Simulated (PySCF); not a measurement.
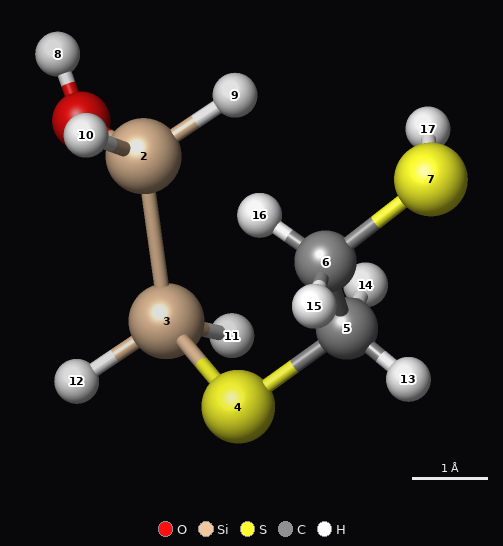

*The structure as given in the input (ball-and-stick view, seen at a tilt; atoms are numbered from 1 in the order of the input).*

# C2H10OS2Si2: NMR shielding calculation

C2H10OS2Si2, SMILES O[SiH2][SiH2]SCCS, computed with GIAO PBE0/pcSseg-1 NMR shielding, non-relativistic, gas phase (PySCF 2.14.0).

The geometry comes from this level: GFN2-xTB. Figures and captions count atoms from 1; the log counts them from 0 in places.

**The program's output**
```
coarse grid: 15960 points
cycle   1  E = -1531.9336850482  dE =  5.667e-01  |g| = 7.359e-01  |ddm| = 3.757e+00
cycle   2  E = -1531.7997002043  dE =  1.340e-01  |g| = 1.124e+00  |ddm| = 1.708e+00
cycle   3  E = -1532.0365675715  dE = -2.369e-01  |g| = 8.469e-02  |ddm| = 1.179e+00
cycle   4  E = -1532.0379846673  dE = -1.417e-03  |g| = 3.554e-02  |ddm| = 1.439e-01
cycle   5  E = -1532.0383036477  dE = -3.190e-04  |g| = 7.747e-03  |ddm| = 5.721e-02
cycle   6  E = -1532.0383188270  dE = -1.518e-05  |g| = 2.571e-03  |ddm| = 1.397e-02
cycle   7  E = -1532.0383204706  dE = -1.644e-06  |g| = 5.924e-04  |ddm| = 3.686e-03
final grid: 134688 points
cycle   8  E = -1532.0925046402  dE = -3.007e-05  |g| = 8.412e-03  |ddm| = 2.829e-02
cycle   9  E = -1532.0924894146  dE =  1.523e-05  |g| = 1.170e-02  |ddm| = 1.683e-02
cycle  10  E = -1532.0925194907  dE = -3.008e-05  |g| = 8.395e-04  |ddm| = 1.073e-02
cycle  11  E = -1532.0925196636  dE = -1.729e-07  |g| = 1.674e-04  |ddm| = 1.275e-03
cycle  12  E = -1532.0925196703  dE = -6.706e-09  |g| = 6.447e-05  |ddm| = 3.004e-04
cycle  13  E = -1532.0925196714  dE = -1.140e-09  |g| = 1.482e-05  |ddm| = 1.024e-04
cycle  14  E = -1532.0925196714  dE = -4.366e-11  |g| = 5.188e-06  |ddm| = 1.937e-05
```

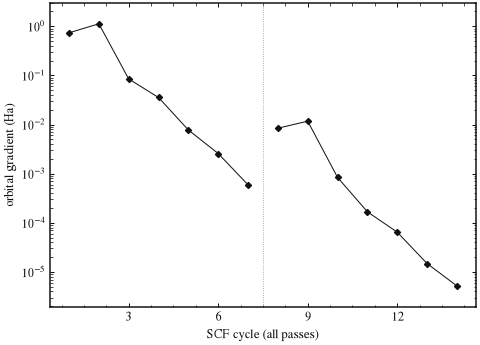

*Convergence of the self-consistent field: orbital gradient against the SCF cycle. The dotted line marks the change from a coarse to the final integration grid.*

The first 7 cycles use a coarse grid, the final grid takes over at cycle 8, and the field converges after 14 cycles in all.

```
converged SCF energy = -1532.0925196714

GIAO shielding tensors (ppm)
atom      isotropic    diamagn.    paramagn.     s11        s22        s33       span
  0 O      341.395     383.015     -41.619    285.027    352.182    386.977    101.950
  1 Si     377.456     878.128    -500.673    319.962    343.625    468.780    148.819
  2 Si     406.514     879.538    -473.023    371.582    390.706    457.255     85.674
  3 S      668.353    1058.326    -389.973    478.017    582.056    944.985    466.968
  4 C      148.408     252.396    -103.988    124.379    146.052    174.794     50.414
  5 C      151.865     250.109     -98.244    126.672    152.232    176.690     50.018
  6 S      579.875    1054.539    -474.664    417.792    520.727    801.105    383.314
  7 H       31.222      29.118       2.103     22.449     25.113     46.103     23.654
  8 H       26.254      30.797      -4.542     21.930     26.605     30.228      8.298
  9 H       26.150      29.466      -3.316     22.424     26.636     29.390      6.966
 10 H       26.687      29.106      -2.419     22.075     25.503     32.483     10.408
 11 H       26.962      28.553      -1.591     23.003     25.094     32.788      9.786
 12 H       28.831      31.299      -2.468     22.548     29.193     34.753     12.206
 13 H       30.028      33.457      -3.428     24.763     31.246     34.076      9.313
 14 H       29.469      30.486      -1.017     23.879     29.797     34.730     10.851
 15 H       29.786      32.370      -2.584     23.733     30.380     35.245     11.512
 16 H       30.273      29.833       0.440     22.783     29.800     38.235     15.452
```

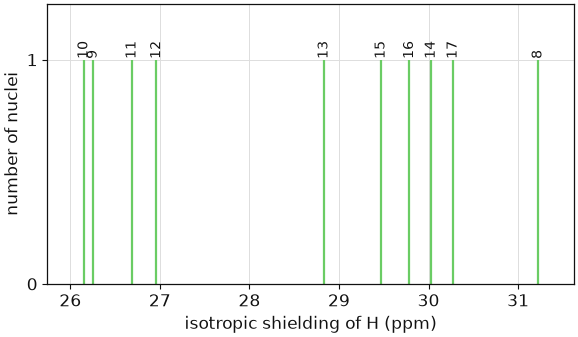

*Isotropic shieldings of the hydrogen nuclei in this fixed geometry, labelled by atom number; shielding grows to the right, so chemical shift grows to the left.*

The least shielded is H10 (26.1 ppm), the most shielded H8 (31.2 ppm).

This output came from the following input.

**The input**
```
{"job": {"xc": "PBE0", "basis": "pcSseg-1", "kind": "nmr", "pop": false}, "charge": 0, "multiplicity": 1}
O     -2.966526     1.293676    -0.969935
Si    -1.550951     1.108439    -0.196257
Si    -1.661672    -1.162443     0.161158
S     -0.009822    -1.897701     1.347955
C      1.421381    -1.193358     0.453293
C      1.866674     0.095940     1.106295
S      3.261871     0.858348     0.209887
H     -3.279156     2.137812    -1.283278
H     -0.453810     1.576064    -1.064617
H     -1.496791     1.978513     0.986369
H     -1.596378    -1.962430    -1.069979
H     -2.781645    -1.652749     0.956978
H      2.212722    -1.940939     0.498758
H      1.139514    -1.037563    -0.588757
H      2.236321    -0.093510     2.113356
H      1.054167     0.821742     1.154625
H      2.597104     1.082191    -0.922991
```

The first line tells a small driver script what to run in PySCF; the rest is the geometry in Å.

Run as:
```bash
OMP_NUM_THREADS=1 python <driver script> task.json out
```

**Results in brief**

- outcome: converged
- total energy: −1532.092520 hartree
- HOMO: −6.79 eV
- LUMO: −1.01 eV
- dipole moment: 3.01 D
- isotropic shielding, O: 341.4 ppm
- isotropic shielding, Si: 377.5 to 406.5 ppm
- isotropic shielding, S: 579.9 to 668.4 ppm
- isotropic shielding, C: 148.4 to 151.9 ppm
- isotropic shielding, H: 26.1 to 31.2 ppm
- hardware: 1 CPU thread, shared host
- wall time: 34 s
- peak memory: 1.1 GiB

Hardware: one thread of Arm Neoverse V1. The machine was shared with other jobs.
